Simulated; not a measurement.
C₅H₇NO₂Si (SMILES O[SiH2]Oc1ccccn1)

The calculation's input:

```
crystal:
  periodic: [false, false, false]
  atoms:
    - symbol: C
      position_ang: [0.297965, 0.690832, 1.973617]
    - symbol: C
      position_ang: [0.393220, 2.093071, 1.883562]
    - symbol: C
      position_ang: [0.714795, 2.647228, 0.650880]
    - symbol: C
      position_ang: [0.933205, 1.805356, -0.449834]
    - symbol: C
      position_ang: [0.811775, 0.432474, -0.254018]
    - symbol: N
      position_ang: [0.497747, -0.115425, 0.928314]
    - symbol: O
      position_ang: [-0.823034, -2.384393, 2.291317]
    - symbol: O
      position_ang: [-0.009462, 0.130088, 3.152813]
    - symbol: Si
      position_ang: [0.065700, -1.558102, 3.413628]
    - symbol: H
      position_ang: [-0.564796, -2.103654, 1.397812]
    - symbol: H
      position_ang: [1.506179, -1.928350, 3.416783]
    - symbol: H
      position_ang: [-0.557120, -1.755574, 4.739597]
    - symbol: H
      position_ang: [0.217373, 2.699792, 2.772772]
    - symbol: H
      position_ang: [0.798444, 3.731990, 0.544124]
    - symbol: H
      position_ang: [1.188961, 2.205427, -1.432519]
    - symbol: H
      position_ang: [0.970647, -0.265347, -1.083581]
basis:
  gaussian:
    orbitals: def2-SVPD
magnetization:
  spin_polarized: false
  initial_magnetization: 0
hamiltonian:
  xc: pbe0
output:
  forces: true
  orbitals: {seedname: orbitals}
```

Run with:

```sh
dft run input.yaml --threads 4 --pin off --max-ram 7830MiB --events-out events.jsonl --progress --plain --runs-dir runs
```

Geometry: B3LYP/def2-SVP.

The calculation used isolated molecule in a Gaussian basis; Kohn-Sham density functional theory, functional PBE0.

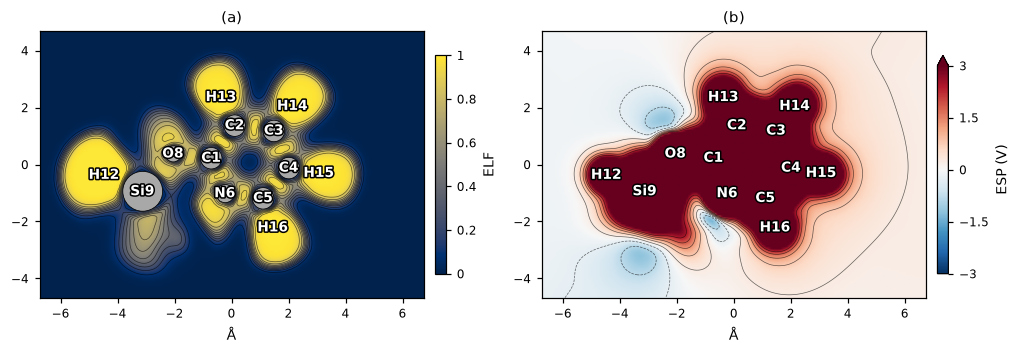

Figure 1. (a) ELF; (b) electrostatic potential on the plane of atoms C3, C4 and C5. Grey discs cover the atomic cores in the ELF map.

### Describe what can be read from this map.

- The plane passes through C, N, O, Si and H nuclei.
- C–N (1.34 Å): the ELF peaks at about 0.90 between the atoms, as expected for localised, covalent bonding.
- C–O (1.34 Å): the ELF peaks at about 0.90 between the atoms; a polar covalent bond.
- C–C (1.39 Å): the ELF peaks at about 0.95 between the atoms; localised, covalent bonding.
- Si–O (1.71 Å): the ELF peaks at about 0.90 between the atoms, as expected for a polar covalent bond.
- C–H (1.09 Å): the ELF climbs to about 1 towards the hydrogen, as it does in any bond to H (a covalent bond by its length).
- The ELF also peaks beside O8, away from the bonds: lone-pair regions.
- In this plane, outside the dense part of the molecule, the potential is most negative (−1.2 V) near O7, which lies off the plane.

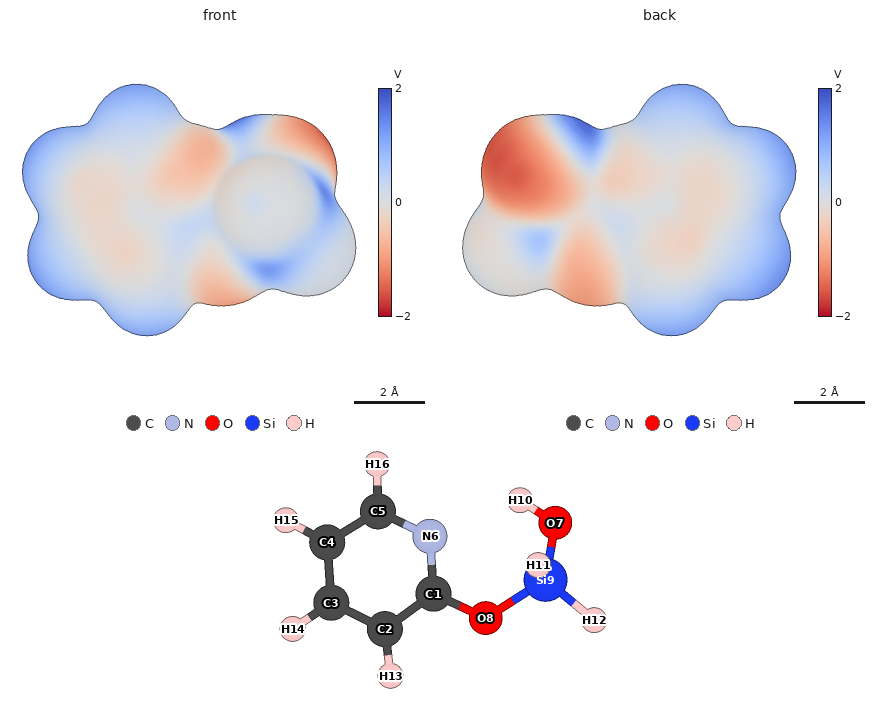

Figure 2. The electrostatic potential painted on the density surface at 0.002 e/bohr³, seen from the front and from behind; the colour scale runs from red (negative) to blue (positive). The bare structure is drawn below in the same view.

### Describe the electrostatic potential map.

The most negative region (about −1.6 V) lies over O7, the most positive (about +1.6 V) over H10. O7 is a likely acceptor of a hydrogen bond.

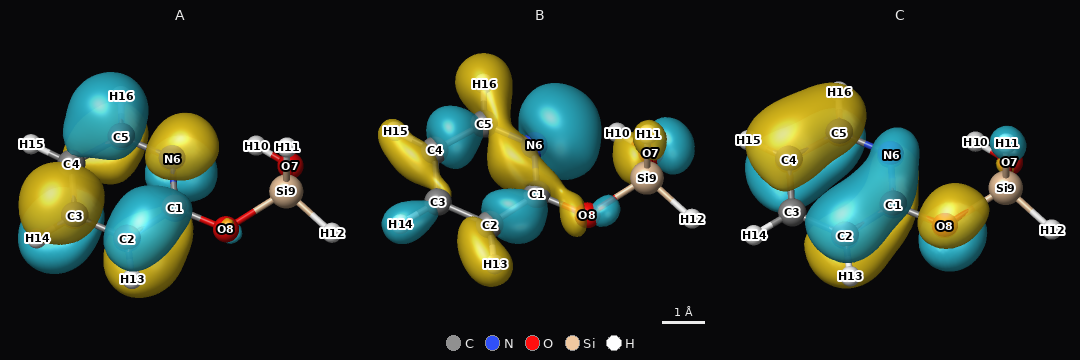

Figure 3. Three frontier orbitals at ±0.08 Å⁻³ᐟ² (yellow and cyan are the two phases), in no order.

### Which picture is the HOMO−1, the HOMO and the LUMO?

B is the HOMO−1 (−8.20 eV). By Hirshfeld shares it lies mainly on N6 (about 50 %), C5 (about 10 %), C1 (about 10 %) and O7 (about 5 %). C is the HOMO (−7.22 eV). Its weight (Hirshfeld) is mainly on C4 (about 20 %), C2 (about 15 %), O8 (about 15 %), C1 (about 15 %) and C5 (about 15 %). A is the LUMO (−1.17 eV). Its weight (Hirshfeld) is mainly on C3 (about 25 %), N6 (about 20 %), C5 (about 20 %), C2 (about 15 %), C1 (about 5 %) and C4 (about 5 %).

### What is the HOMO–LUMO gap?

6.05 eV between the orbital energies.

Time and hardware: the run behind this (16 atoms in its input) took 10 s of wall time on 4 threads of Arm Neoverse V1. The host was shared, and the program was a development build.
